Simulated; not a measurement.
**C₅H₇FSi: density, localisation and related maps**

```xyz
14

C    -0.2324    0.8726    1.1130
C     0.1343   -0.2957    0.5282
C     0.1433   -0.0601   -0.9487
C    -0.1644    1.3965   -1.0956
C    -0.4231    1.9242    0.1298
F    -0.4164    1.0808    2.4166
Si   -1.3068   -1.0495   -1.7211
H     0.3429   -1.2405    1.0267
H     1.0600   -0.3875   -1.4705
H    -1.0753   -2.5087   -1.5147
H    -2.5771   -0.6343   -1.0688
H    -1.3736   -0.7848   -3.1889
H    -0.2061    1.9183   -2.0521
H    -0.7249    2.9440    0.3684
```

Geometry: B3LYP-D3(BJ)/def2-SVP.

Theory: isolated molecule in a Gaussian basis; Kohn-Sham density functional theory, functional PBE0.

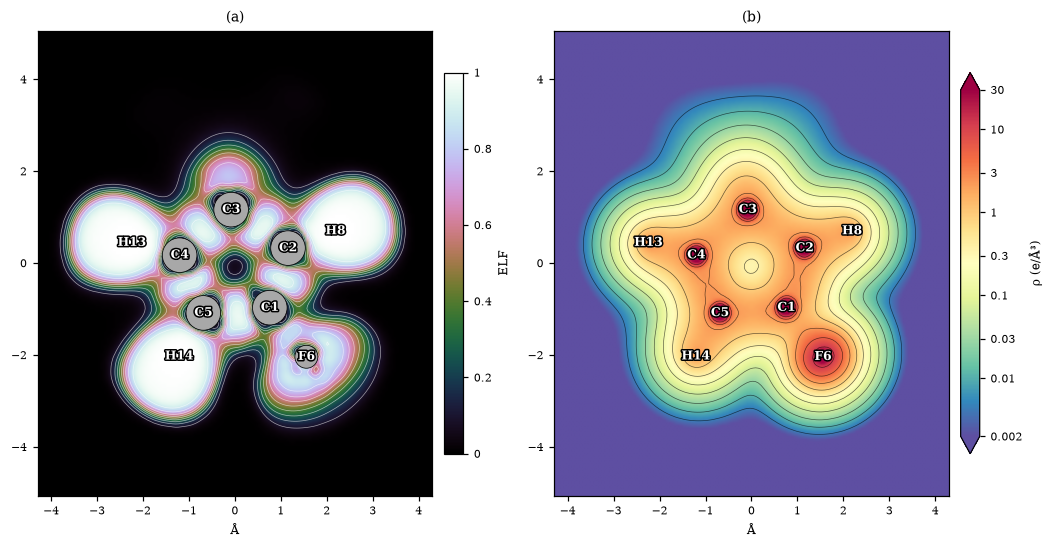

Figure 1. (a) electron localisation function; (b) electron density on the plane of atoms C3, C4 and H13. Grey discs cover the atomic cores in the ELF map.

Describe what can be read from this map.

Answer. The plane passes through C, F and H nuclei.
C–F (1.33 Å): ρ at the midpoint is about 2.3 e/Å³; the ELF peaks at about 0.85 between the atoms: a shared but strongly polarised pair.
C–C (1.36 Å): ρ is about 2.2 e/Å³ halfway; the ELF peaks at about 0.95 between the atoms; localised, covalent bonding.
C–H (1.09 Å): the density is about 2 e/Å³ at the midpoint; the ELF climbs to about 1 towards the hydrogen, as it does in any bond to H (a covalent bond by its length).
C–C (1.45 Å): ρ at the midpoint is about 1.9 e/Å³; the ELF peaks at about 0.95 between the atoms: localised, covalent bonding.
C–C (1.50 Å): ρ at the midpoint is about 1.7 e/Å³; the ELF peaks at about 0.95 between the atoms; a shared electron pair.
The ELF also peaks beside F6, away from the bonds: lone-pair regions.

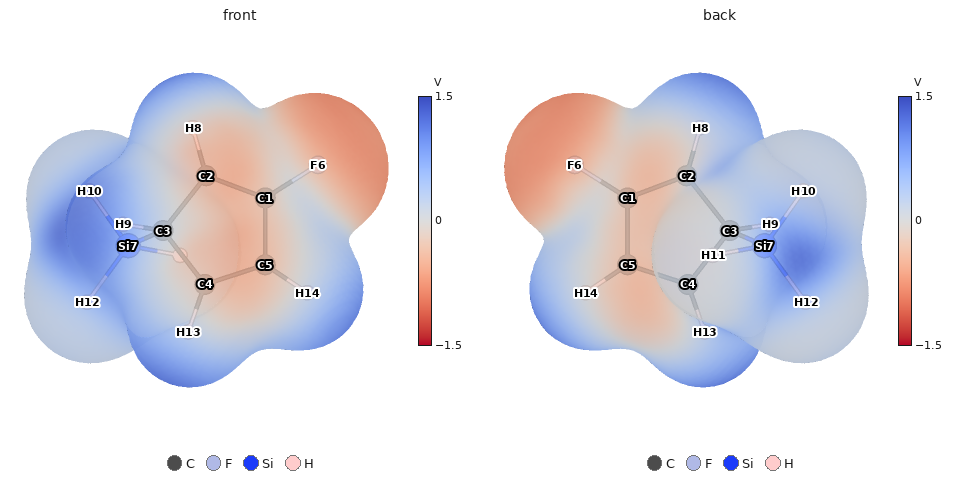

Figure 2. The molecular electrostatic potential painted on the density surface at 0.002 e/bohr³, seen from the front and from behind; red is negative and blue positive.

Describe the electrostatic potential map.

Answer. The most negative region (about −0.8 V) lies over F6, the most positive (about +1.2 V) over Si7 and H9.

How polar is the molecule by this calculation?

Answer. Its dipole moment is 1.80 D.

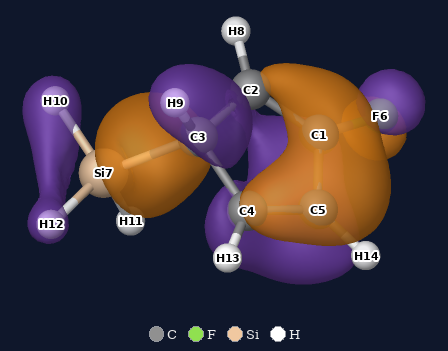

Figure 3. The HOMO−1 at ±0.1 Å⁻³ᐟ² (orange and purple are the two phases), seen at a tilt.

Where does this orbital lie, and at what energy?

Answer. Its weight (Hirshfeld) is mainly on C5 (about 25 %), C3 (about 15 %), C1 (about 15 %), Si7 (about 10 %), C4 (about 10 %) and F6 (about 5 %). Its energy is −8.09 eV.

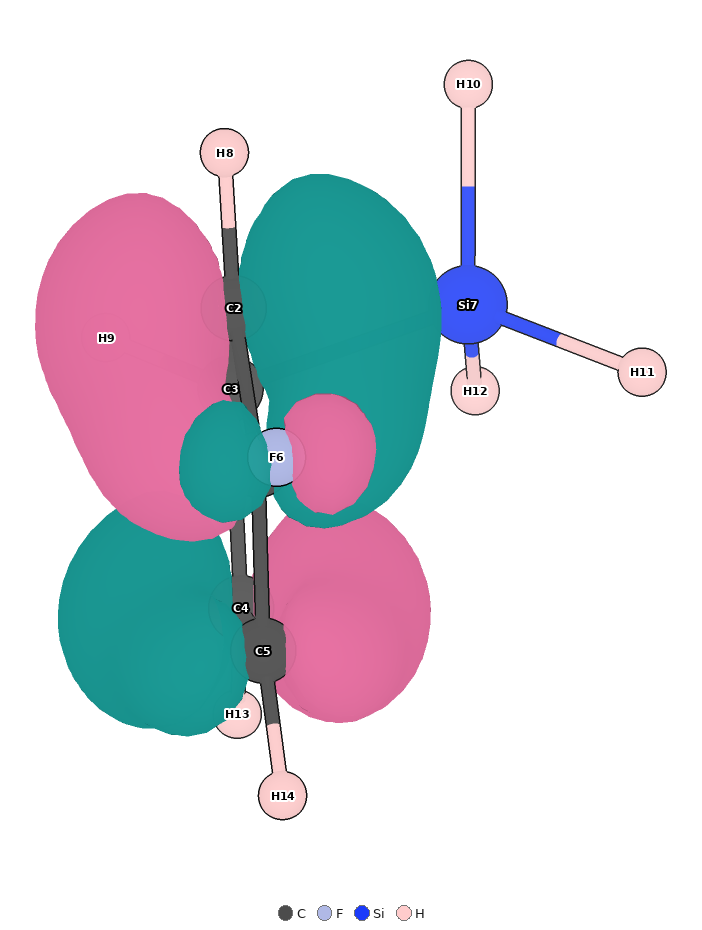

Figure 4. The HOMO at ±0.15 Å⁻³ᐟ² (teal and pink are the two phases), seen at an oblique angle.

What is the character of this orbital?

Answer. By Hirshfeld shares it lies mainly on C2 (about 30 %), C4 (about 20 %), C1 (about 15 %) and C5 (about 10 %). Its energy is −6.67 eV.

The run behind this (14 atoms in its input) took 20 s on 2 threads of AMD EPYC (Zen 3). The command was `dft run input.yaml --threads 2 --pin off --max-ram 5220MiB --events-out events.jsonl --progress --plain --runs-dir runs`. The host was shared with other jobs. The program was a development build.
